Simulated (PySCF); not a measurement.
C$_{5}$H$_{7}$NSi

```yaml
atoms:
  - { symbol: Si, position_ang: [2.4728, -0.2253, 0.0222] }
  - { symbol: C, position_ang: [0.5853, -0.0906, -0.0026] }
  - { symbol: C, position_ang: [-0.1231, 1.0972, 0.1551] }
  - { symbol: C, position_ang: [-1.5072, 1.0732, 0.1221] }
  - { symbol: C, position_ang: [-2.1466, -0.1409, -0.0706] }
  - { symbol: C, position_ang: [-1.3591, -1.2735, -0.2202] }
  - { symbol: N, position_ang: [-0.0408, -1.2511, -0.1869] }
  - { symbol: H, position_ang: [2.9252, -0.7554, -1.2628] }
  - { symbol: H, position_ang: [3.0188, 1.1203, 0.2325] }
  - { symbol: H, position_ang: [2.8689, -1.1065, 1.1192] }
  - { symbol: H, position_ang: [0.4118, 2.0241, 0.3024] }
  - { symbol: H, position_ang: [-2.0778, 1.9836, 0.2445] }
  - { symbol: H, position_ang: [-3.2235, -0.2069, -0.1036] }
  - { symbol: H, position_ang: [-1.8054, -2.2487, -0.3732] }
```

Geometry: GFN2-xTB.

These are results of PBE0/pcSseg-1, SCF density, gas phase, non-relativistic (PySCF 2.14.0), not measurements.

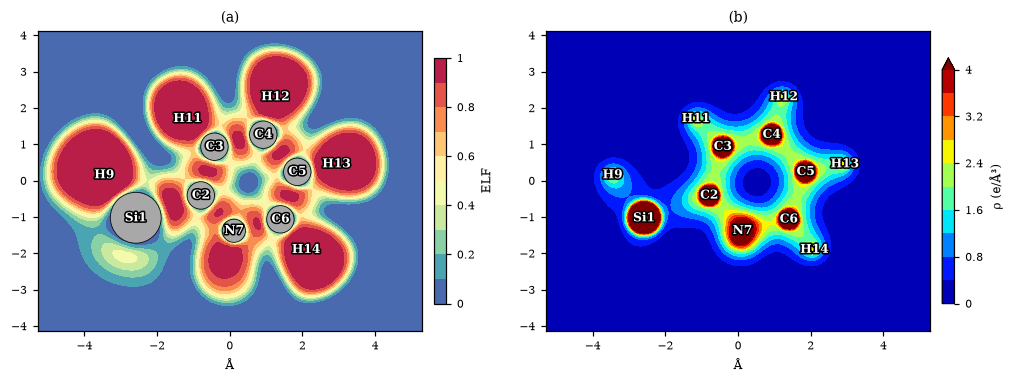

Figure 1. (a) electron localisation function; (b) total electron density on the plane of atoms C6, C5 and H13. Grey discs cover the atomic cores in the ELF map.

**Interpret the plot.**

- The plane passes through Si, C, N and H nuclei.
- C–N (1.32 Å): ρ is about 2.5 e/Å³ halfway; the ELF peaks at about 0.90 between the atoms: a covalent bond.
- C–C (1.38 Å): ρ is about 2.1 e/Å³ halfway; the ELF peaks at about 0.95 between the atoms: localised, covalent bonding.
- C–Si (1.89 Å): ρ at the midpoint is about 0.94 e/Å³; the ELF peaks at about 1 between the atoms, as expected for a shared electron pair.
- C–H (1.08 Å): ρ at the midpoint is about 2 e/Å³; the ELF climbs to about 1 towards the hydrogen, as it does in any bond to H: an ordinary covalent bond to hydrogen.
- Si–H (1.47 Å): the density is about 0.79 e/Å³ at the midpoint; the ELF climbs to about 1 towards the hydrogen.
- The ELF also peaks beside N7, away from the bonds: lone-pair regions.

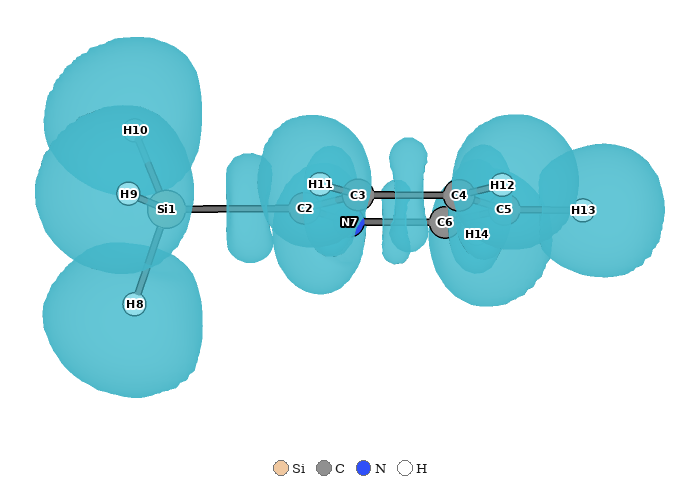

Figure 2. Isosurface of the electron localisation function at 0.8 (cyan), seen from one side. Core shells and regions of very low density are left out.

**Describe the localisation domains.**

The ELF exceeds this value in four regions between bonded C–C atoms (shared pairs), two regions between bonded C–N atoms (shared pairs), one region between bonded C–Si atoms (shared pairs), seven regions around hydrogen nuclei and one lobe on N, pointing away from the bonds (lone pairs).

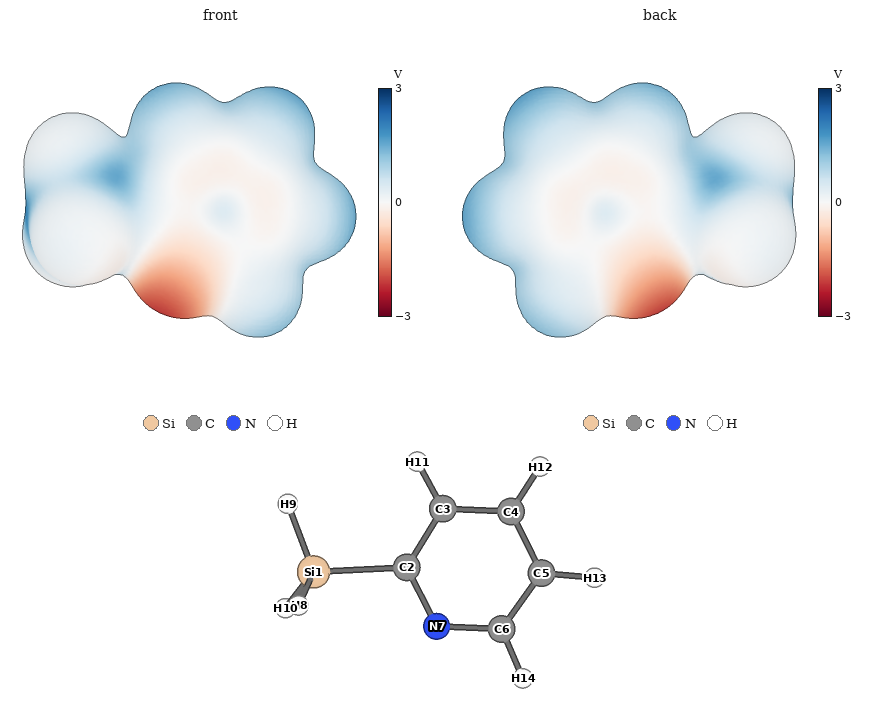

Figure 3. The electrostatic potential painted on the density surface at 0.004 e/bohr³, seen from the front and from behind; red is negative and blue positive. The bare structure is drawn below in the same view.

**Where is the surface potential most negative and most positive?**

The most negative region (about −2.0 V) lies over N7, the most positive (about +1.7 V) over Si1. N7 is a likely acceptor of a hydrogen bond.

Cost: the PBE0/pcSseg-1 NMR shielding run behind this (14 atoms in its input) took 37 s (wall time) on one thread of Arm Neoverse N1, with a peak memory of 0.73 GiB. The host was shared, so the time is rough.
